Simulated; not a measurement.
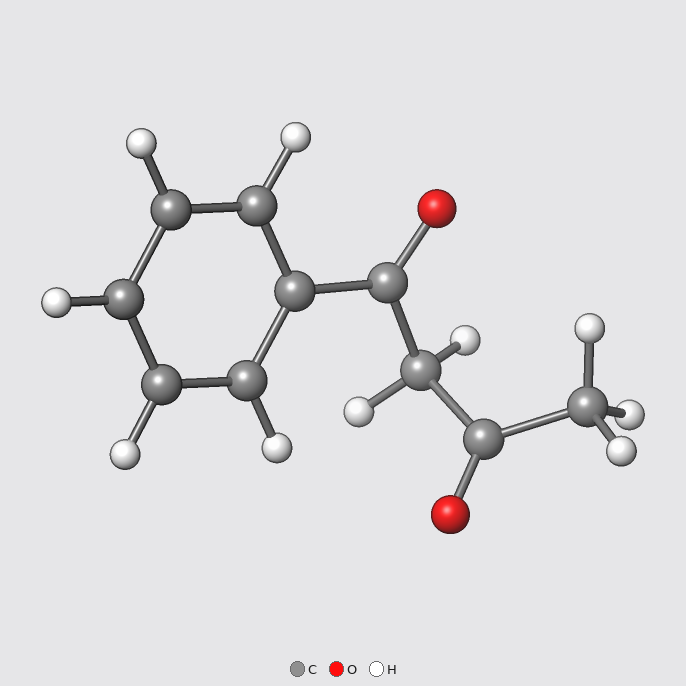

Starting geometry of the run.

The calculation was set up as follows.

```yaml
crystal:
  periodic: [false, false, false]
  atoms:
    - {symbol: C, position_ang: [-0.090808, 0.077510, -3.461939]}
    - {symbol: C, position_ang: [-0.831919, -0.433106, -2.263610]}
    - {symbol: O, position_ang: [-1.042124, -1.603354, -2.069364]}
    - {symbol: C, position_ang: [-1.309780, 0.625877, -1.278000]}
    - {symbol: C, position_ang: [-0.146912, 1.110374, -0.424974]}
    - {symbol: O, position_ang: [0.505114, 2.064523, -0.785004]}
    - {symbol: C, position_ang: [0.171416, 0.378430, 0.826058]}
    - {symbol: C, position_ang: [-0.392502, -0.858807, 1.131450]}
    - {symbol: C, position_ang: [-0.038330, -1.511077, 2.301632]}
    - {symbol: C, position_ang: [0.863487, -0.926806, 3.177858]}
    - {symbol: C, position_ang: [1.427372, 0.307788, 2.878789]}
    - {symbol: C, position_ang: [1.089415, 0.953162, 1.705093]}
    - {symbol: H, position_ang: [-0.802775, 0.567004, -4.134217]}
    - {symbol: H, position_ang: [0.392983, -0.744502, -3.985842]}
    - {symbol: H, position_ang: [0.635716, 0.838466, -3.166871]}
    - {symbol: H, position_ang: [-2.108649, 0.201175, -0.673207]}
    - {symbol: H, position_ang: [-1.669500, 1.498182, -1.825263]}
    - {symbol: H, position_ang: [-1.081014, -1.333142, 0.442732]}
    - {symbol: H, position_ang: [-0.468661, -2.479176, 2.529168]}
    - {symbol: H, position_ang: [1.131410, -1.435548, 4.097005]}
    - {symbol: H, position_ang: [2.133460, 0.762502, 3.563818]}
    - {symbol: H, position_ang: [1.523400, 1.910525, 1.443285]}
basis:
  gaussian: {orbitals: def2-SVP}
hamiltonian: {xc: {name: BLYP}}
md: {timestep: 0.5 fs, n_steps: 50, ensemble: nve, temperature: 300, initial_velocities: maxwell_boltzmann, seed: 677}
```

It was started with:

```sh
dft run in.yaml --threads 4 --pin off --events-out ev --progress --plain --max-ram 66560MiB --backend cuda --devices 0, --max-vram 37GiB
```

Result (its end):

```
mean field -14610.37319806 eV, -536.9213117621 hartree, gradient 2.4e-5 eV, S^2 0.000000; 1 other end points of the search recorded, 0 dependent functions left out
the calculation of the forces begins
reference -14610.37361952 eV, -536.9213272503 hartree; 43, 43 occupied and 175, 175 virtual orbitals, 2446 factors
md step    50: t =    25.00 fs  T =   165.5 K  F+E_penalty+E_count = -14610.37319806 eV  E_kin = 0.427851 eV  conserved = -14609.94534662 eV  (59 SCF iters)
Total energy: -14610.37361952 eV, -536.9213272503 hartree
Atom 0 at    -0.072065     0.021668    -3.609928 Å, force    -1.545981    -1.810652    -0.729913 eV/Å
Atom 1 at    -0.844109    -0.410074    -2.336304 Å, force     0.322459     0.644736     1.145277 eV/Å
Atom 2 at    -1.081059    -1.563623    -2.033166 Å, force     0.112159    -0.453957    -0.547422 eV/Å
Atom 3 at    -1.339123     0.706676    -1.307970 Å, force     0.025597    -0.476553     0.010574 eV/Å
Atom 4 at    -0.150504     1.175568    -0.457577 Å, force     0.626337    -0.747231     0.910744 eV/Å
Atom 5 at     0.571893     2.112304    -0.821565 Å, force    -0.593692    -0.674203     0.369310 eV/Å
Atom 6 at     0.142162     0.359170     0.847946 Å, force    -0.243401     0.032849    -0.344001 eV/Å
Atom 7 at    -0.413866    -0.936447     1.182651 Å, force    -0.344474    -0.113733    -0.665049 eV/Å
Atom 8 at     0.042757    -1.609792     2.355043 Å, force    -0.614582    -0.182212    -0.325682 eV/Å
Atom 9 at     0.919154    -0.951358     3.218594 Å, force     0.406751    -0.907822     1.453087 eV/Å
Atom 10 at     1.375482     0.328898     2.964249 Å, force     0.697511     0.764289    -0.138655 eV/Å
Atom 11 at     1.048628     0.956580     1.754692 Å, force     0.282215     0.576995    -0.060854 eV/Å
Atom 12 at    -0.969287     0.006489    -4.327041 Å, force     0.937436     0.371091     0.156112 eV/Å
Atom 13 at     0.617288    -0.792891    -4.012548 Å, force    -0.547526     0.643552     0.650437 eV/Å
Atom 14 at     0.397195     0.998645    -3.621552 Å, force     0.173355     0.641522     0.249839 eV/Å
Atom 15 at    -2.206534     0.321419    -0.676575 Å, force     0.867804     0.179868    -0.695701 eV/Å
Atom 16 at    -1.613112     1.617657    -1.823194 Å, force    -0.501367     0.572182    -0.621118 eV/Å
Atom 17 at    -1.171601    -1.424199     0.479456 Å, force     0.942072     0.463469     0.795794 eV/Å
Atom 18 at    -0.273691    -2.627112     2.700753 Å, force    -0.154680     0.498253    -0.729559 eV/Å
Atom 19 at     1.287254    -1.456906     4.158736 Å, force    -0.431356     0.241313    -0.687177 eV/Å
Atom 20 at     2.050193     0.804886     3.699583 Å, force    -0.071618     0.066980    -0.234228 eV/Å
Atom 21 at     1.519028     1.931041     1.491880 Å, force    -0.345018    -0.330738     0.038185 eV/Å
Dipole moment:    -0.116692    -0.027158     0.032228 e Å
```

The run converged.

Cost: the calculation behind this (22 atoms in its input) needed 2.9 min on one NVIDIA H100 GPU, with 4 threads of AMD EPYC 7R13. The host and GPU were shared, and the program was a development build.
